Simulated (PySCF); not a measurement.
```xyz
16
charge 0, multiplicity 1
C     0.2019   -1.2181    0.0861
C    -1.1970   -0.5848   -0.2286
C    -1.2370    0.8188    0.4153
S    -0.1627    2.0024   -0.4011
C     1.3117    1.0579    0.0367
C     1.3484   -0.4257   -0.5461
H     0.2906   -1.2562    1.1443
H     0.1503   -2.4063   -0.2685
H    -2.0603   -1.1611    0.0247
H    -1.1537   -0.5034   -1.3525
H    -2.2936    1.1625    0.2411
H    -1.0794    0.6639    1.5017
H     1.3273    0.9956    1.1524
H     2.1714    1.5946   -0.4693
H     1.3396   -0.3759   -1.6121
H     2.2684   -0.8494   -0.1963
```

Geometry: a frame of a GFN2-xTB molecular-dynamics simulation, not a minimum.

Work out the structure from the coordinates.

The molecule is C₅H₁₀S. Its SMILES string is `C1CCSCC1`. Independent rings (smallest set): 1 of 6 members. Among its groups: thioether. Coordination: 5 C tetrahedral; 1 S bent.

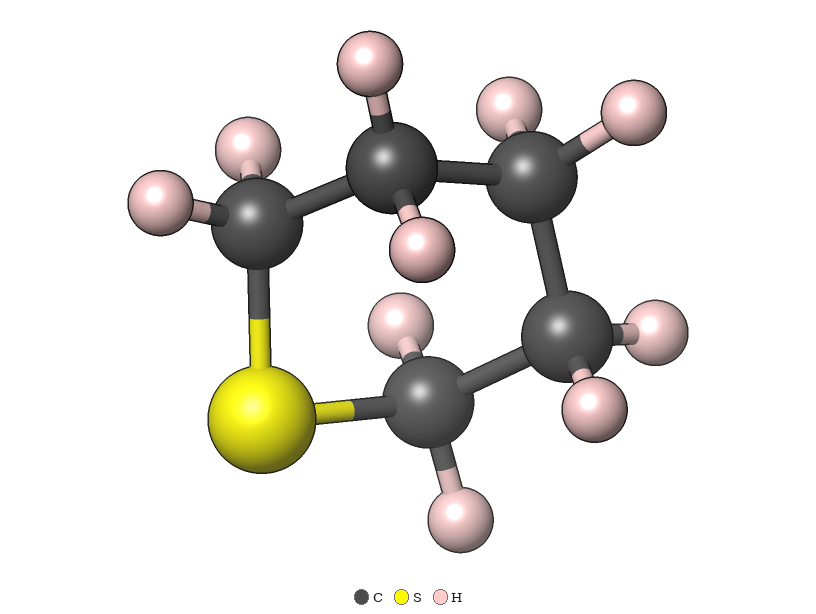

The PBE0/pcSseg-1 NMR shielding run behind this (16 atoms in its input) took 48 s of wall time on one thread (processor not recorded).
